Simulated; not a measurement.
**HCl molecule: relaxation for a chemical potential**

Wanted: HCl molecule at rest, in the settings of the defect cells.

Program: an electronic-structure code. Level of theory: plane-wave PAW DFT, r2SCAN; relaxation of a reference phase for chemical potentials; PAW set soft_1. Results are calculated unless marked as measured.

## 1. The starting structure

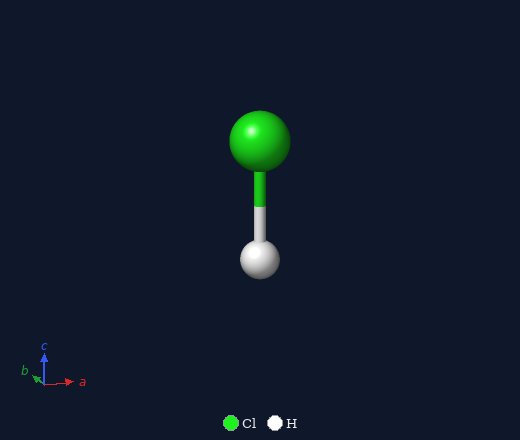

Start, viewed slightly off an axis; chlorine green, hydrogen white.

The cell holds 2 atoms: 1 Cl and 1 H. Cell: a = 11.000 Å, b = 11.500 Å, c = 12.000 Å, α = 90.0°, β = 90.0°, γ = 90.0°. Vacuum lies along a, b and c.

## 2. Reference phase

The free atoms are relaxed at fixed cell.

The input, r2scan/input.yaml:

```yaml
crystal:
  lattice:
    - [11.0, 0.0, 0.0]
    - [0.0, 11.5, 0.0]
    - [0.0, 0.0, 12.0]
  atoms:
    - { symbol: Cl, position: [0.5, 0.5, 0.553332] }
    - { symbol: H, position: [0.5, 0.5, 0.446668] }
basis:
  ecutwfc: 500
  xc_grid: 2
hamiltonian:
  xc: r2scan
  pseudopotentials: { kind: paw, paw: { folder: soft_1 } }
kpoints:
  mp_grid: { grid: [1, 1, 1] }
scf:
  occupations: { method: fixed }
  max_iter: 150
output:
  forces: true
relax:
  f_tol: 0.01
  max_steps: 60
checkpoint:
  write: "../r2scan.run"
  compress: false
  write_wavefunctions: false
  write_every: 100000
```

Command:

```bash
dft run input.yaml --threads 4 --pin off --max-ram 6594MiB --backend cpu --events-out ev --progress --plain --runs-dir out
```

Numbers of over 12 decimals in the logs are rounded to 6 here.

The program printed:

```text
[... repeated set-up lines and file paths are left out, and long positions are rounded to six places ...]
Engine: dft, aarch64-unknown-linux-gnu
Pseudopotentials: kind: paw
Pseudopotential: Cl, paw, valence charge 7, recommended cutoff 500 eV (meta_gga), soft_1/Cl.paw
Pseudopotential: H, paw, valence charge 1, recommended cutoff 500 eV (meta_gga), soft_1/H.paw
Functional definition: r2SCAN
  parameter k0 = 0.174
  parameter k1 = 0.065
  parameter a1 = 4.9479
  exchange = r2scan_x(k0 = k0, k1 = k1, a1 = a1)
  correlation = r2scan_c
Crystal: 2 atoms, lattice volume = 1518.000 Å³
Basis set: ecut = 500 eV, 38547 PW (Γ), exchange–correlation on 162×180×180 points (8 copies of the dense FFT grid, shifted against one another)
Bands: 8, of which v1, the nominal top of the filled ones, is band 4 counted from 1 (3 counted from 0)
Symmetry: 4 space group operations
Space group: Pmm2 (ITA 25), of the structure as read, at distance tolerance 1.1e-4 Å
k-points: 1
Non-local potential: Cl, projectors of the file, l = 0: 2, l = 1: 2, l = 2: 1
Non-local potential: H, projectors of the file, l = 0: 2, l = 1: 1
PAW form: soft (Blöchl's): semilocal exchange-correlation on the pseudo side does not see the compensation charge
PAW frozen core: Cl, regenerated for the run's functional (the file was generated under x = pbe(κ = 0.804, μ = 0.219515), c = pbe(β = 0.066725))
PAW one-centre angular grid: Cl, 302 points (default); XC on 160 Gauss nodes
PAW one-centre angular grid: H, 302 points (default); XC on 160 Gauss nodes
Initial density: superposition of atomic densities (neutral atoms: chi_scale 0, normalization atom)
Initial wavefunctions: pseudopotential atomic-orbital guess
Functional: x = r2scan, c = r2scan; τ floored in thin density (d = 2e-4 eV/Å³)
SCF iter   1: F=—  HF=-1100.558213 eV  |F-HF|=—  |Δ(HF+E_count)|=         —  Δρ=6.61e-3  dr2=6.04e-1  dr2_τ=4.48e-2  ethr=3.10e-3  ⟨swp⟩=6.0  Hψ=70  notcnv=0  defer=1
preconditioner: auto → Resta (q_TF=auto, 1.138 Å⁻¹)  ε∞=1.0  [insulator: Δε(μ)=8.264 eV  Ē_g=10.889 eV  n_scr=30 (ndim 8)  ℏωp=2.3 eV  f_vac=0.915  ε∞_Penn≈1.0  vacuum switching on, ρ_ref=8.6e-3 e/Å³]
SCF iter   2: F=—  HF=-1100.428314 eV  |F-HF|=—  |Δ(HF+E_count)|=   1.30e-1  Δρ=3.30e-3  dr2=9.06e-2  dr2_τ=6.63e-3  ethr=3.10e-3  ⟨swp⟩=3.0  Hψ=25  notcnv=0  defer=2
SCF iter   3: F=—  HF=-1100.435603 eV  |F-HF|=—  |Δ(HF+E_count)|=   7.29e-3  Δρ=7.14e-4  dr2=6.99e-3  dr2_τ=9.11e-4  ethr=1.13e-3  ⟨swp⟩=2.0  Hψ=12  notcnv=0  defer=2
SCF iter   4: F=—  HF=-1100.437715 eV  |F-HF|=—  |Δ(HF+E_count)|=   2.11e-3  Δρ=1.11e-4  dr2=1.15e-4  dr2_τ=1.20e-5  ethr=8.74e-5  ⟨swp⟩=3.0  Hψ=14  notcnv=0  defer=2
SCF iter   5: F=—  HF=-1100.437904 eV  |F-HF|=—  |Δ(HF+E_count)|=   1.89e-4  Δρ=2.49e-5  dr2=6.57e-6  dr2_τ=3.61e-7  ethr=1.44e-6  ⟨swp⟩=4.0  Hψ=16  notcnv=0  defer=2
SCF iter   6: F=-1100.437912 eV  HF=-1100.437913 eV  |F-HF|=9.13e-7  |Δ(HF+E_count)|=   8.84e-6  Δρ=9.04e-6  dr2=1.83e-6  dr2_τ=8.17e-8  ethr=3.12e-8  ⟨swp⟩=6.0  Hψ=31  notcnv=0
SCF 1 converged in 6 iterations: F = -1100.437912 eV  dr2 = 1.83e-6
  greatest PAW one-centre occupation: 0.913 electrons in one spin orbital (limit 2), on the Cl atom at site 0 (counted from 0), in its partial waves of l = 0
relax step   1: F+E_penalty+E_count = -1100.43791219 eV  Δ(F+E_penalty+E_count) = +0.000e0 eV  max|allowed force component| = 8.016e-2 eV/Å  Δτ_max = 0.0000 Å  (6 SCF iters, dr2 threshold 2.50e-6 eV, accepted)
[... the SCF cycles and remarks between the steps are left out from here to the last step ...]
relax step   2: F+E_penalty+E_count = -1100.43799775 eV  Δ(F+E_penalty+E_count) = -8.556e-5 eV  max|allowed force component| = 3.405e-2 eV/Å  Δτ_max = 0.0007 Å  (3 SCF iters, dr2 threshold 4.02e-7 eV, accepted)
SCF iter   1: F=—  HF=-1100.438011 eV  |F-HF|=—  |Δ(HF+E_count)|=         —  Δρ=1.90e-5  dr2=3.58e-6  dr2_τ=4.64e-6  ethr=2.67e-7  ⟨swp⟩=2.0  Hψ=29  notcnv=0  defer=1
automatic band count: iteration 1 solves 7 bands in place of 8: the levels show a gap, and the empty bands left out lie too high to hold charge; the band table lists the bands solved (type scf.n_extra_bands for more)
SCF iter   2: F=—  HF=-1100.438016 eV  |F-HF|=—  |Δ(HF+E_count)|=   4.72e-6  Δρ=7.15e-6  dr2=2.94e-7  dr2_τ=3.69e-8  ethr=4.48e-8  ⟨swp⟩=2.0  Hψ=21  notcnv=0  defer=1
SCF iter   3: F=-1100.438016 eV  HF=-1100.438016 eV  |F-HF|=4.02e-8  |Δ(HF+E_count)|=   4.85e-7  Δρ=2.12e-6  dr2=2.96e-8  dr2_τ=2.77e-9  ethr=1.25e-9  ⟨swp⟩=6.0  Hψ=29  notcnv=0
SCF 3 converged in 3 iterations: F = -1100.438016 eV  dr2 = 2.96e-8
relax step   3: F+E_penalty+E_count = -1100.43801609 eV  Δ(F+E_penalty+E_count) = -1.834e-5 eV  max|allowed force component| = 4.950e-4 eV/Å  Δτ_max = 0.0005 Å  (3 SCF iters, accepted)
iter 1 solved again at ethr=3.70e-10 eV; its pass at ethr=3.10e-3 eV (dr2=2.96e-8 eV) is discarded
SCF iter   1: F=—  HF=-1100.438016 eV  |F-HF|=—  |Δ(HF+E_count)|=         —  Δρ=2.12e-6  dr2=2.96e-8  dr2_τ=2.77e-9  ethr=3.70e-10  ⟨swp⟩=1.0  Hψ=40  notcnv=0  defer=2
SCF iter   2: F=-1100.438016 eV  HF=-1100.438016 eV  |F-HF|=1.27e-8  |Δ(HF+E_count)|=   3.17e-8  Δρ=1.15e-6  dr2=6.54e-9  dr2_τ=8.05e-10  ethr=3.70e-10  ⟨swp⟩=5.0  Hψ=25  notcnv=0
SCF 4 converged in 2 iterations: F = -1100.438016 eV  dr2 = 6.54e-9
SCF converged after 2 iterations
Free energy (F): -1100.438016 eV
Harris-Foulkes:  -1100.438016 eV  (|F-HF|=1.27e-8)
Internal energy: -1100.438016 eV  (E = F + TS)
E sigma→0 (E₀):  -1100.438016 eV
Fermi energy:    -8.205804 eV
--- Per-component energies (eV) ---
  E_band       = -100.979411
  E_kinetic    = 164.588181
  E_local      = -803.414947  (includes V_loc(G=0)·N_el)
  E_nonlocal   = 31.825502
  E_hartree    = 320.339193
  E_xc         = -111.351648
  E_vxc        = -139.992791  (∫ρ·V_xc dr)
  E_paw        = -667.843189  (= ΣΔE_a)
  E_vpaw       = -3.193872  (= ΣTr[D̂ρ^β])
  E_aug_tail   = -0.000053  (compensation charges beyond the density's cutoff)
  E_vtau       = 8.530073  (kinetic-family band-sum trace: ∫τ·v_τ [+ j·A + Jᵃ·Aᵃ] dr)
  E_ewald      = -34.444648
  E_core_change = -0.136407  (= ΣΔE_core)
  E_smearing   = -0.000000  (= −TS)
  E_closure    = -0.000000  (closes the sum)
  Σ components = -1100.438016   (vs F -1100.438016, Δ=0.00e0)
--- Forces (eV/Å), atoms counted from 1 ---
  atom   1  Cl     0.00000000     0.00000000     0.00045967
  atom   2  H      0.00000000     0.00000000    -0.00042338
  max |Σ_I F_I| component: 3.63e-5 eV/Å
--- Relaxed structure (3 steps of the walk, 3 accepted, 0 SCFs on fresh bases) ---
  F+E_penalty+E_count = -1100.43801609 eV   max|allowed force component| = 4.950e-4 eV/Å
  atoms:
    - { symbol: Cl, position: [0.5, 0.5, 0.553225] }
    - { symbol: H, position: [0.5, 0.5, 0.446775] }
```

Run time: 8.3 s. Hardware: 4 threads of Arm Neoverse V1, shared host; peak memory 1.2 GiB.

Hardly anything moved in the relaxation; the energy changed by under 0.2 meV an atom.

Numbers from this step:

* energy per atom on the program's zero: -550.2190 eV

## 3. What came out

| Property | Result |
| --- | --- |
| formation energy from Cl (Cl2 molecule) and H (H2 molecule) | -0.488 eV/atom |
| bond length | 1.277 Å |

In words: The energy per atom is on the program's own zero and has a meaning only in differences between runs alike.

[Logs are printed without paths, hosts, clocks, repeated set-up lines and the standing remarks that a program may print on its own settings, such as how far it seeks lower states.]

[Elemental Th, Pa, Ac and Ra were run at their measured lattice, without relaxation.]

[Hosts, paths, dates, database ids (printed as entryN), source tags and the programs' standing remarks are cut or masked in the printed files.]
